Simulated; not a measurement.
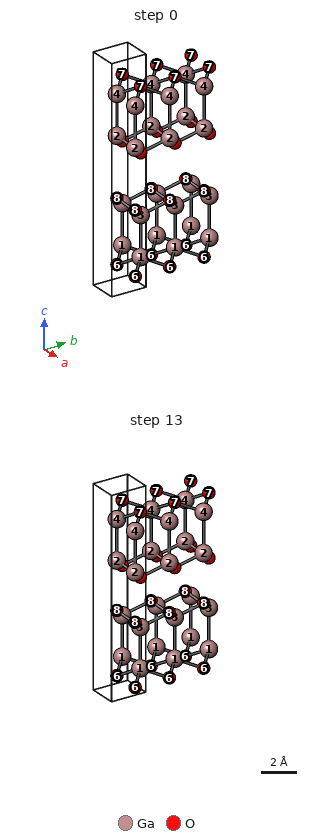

The structure of crystalline GaO (a generated structure, set up in P6_3/mmc) before (top) and after (bottom) a relaxation, at one scale.

A ball-and-stick model of the cell of the calculation, repeated 2 × 3 × 1 with one cell outlined, seen slightly off an axis.

Case: relaxed at 5 GPa.

Level of theory: DFT PBE, scalar-relativistic, plane waves, PAW. (plane-wave cutoff 420 eV; k-point mesh 12 × 12 × 2; occupations fixed; target pressure 5 GPa; no spin polarisation; cell and atoms relaxed; force threshold 0.001 eV/Å; at most 60 steps)

**Summarise the run.**

The largest moves relative to the cell, 0.19 Å, are those of O atoms. Largest moves by element: O 0.19 Å, Ga 0.13 Å. The volume changes by −12.3 %, with a = b 3.105 → 3.091 Å (−0.4 %), c 13.915 → 12.316 Å (−11.5 %). Among the contacts that change: Ga–Ga 2.505 → 2.470 Å, Ga–O 1.935 → 1.921 Å. The space group stays P6_3/mmc (No. 194). The energy rises by 18.2 meV per atom in 10 accepted moves (13 points after the start). With the target pressure of 5 GPa, the enthalpy E + pV changes by −37.3 meV per atom. Pressure: 0.00 GPa at the start and 5.00 GPa at the end. At 3 points the geometry stayed and the basis and grid were re-selected for the new cell (energy shift of 2.5 meV per atom at most each time). Cost: 3 min on 2 threads of Intel(R) Xeon(R) Processor @ 2.50GHz (Skylake/Cascade Lake) (shared host), peak memory 0.53 GiB.

Limits of the set-up: without a dispersion correction the spacing of layers or molecules that only dispersion holds together is unreliable.
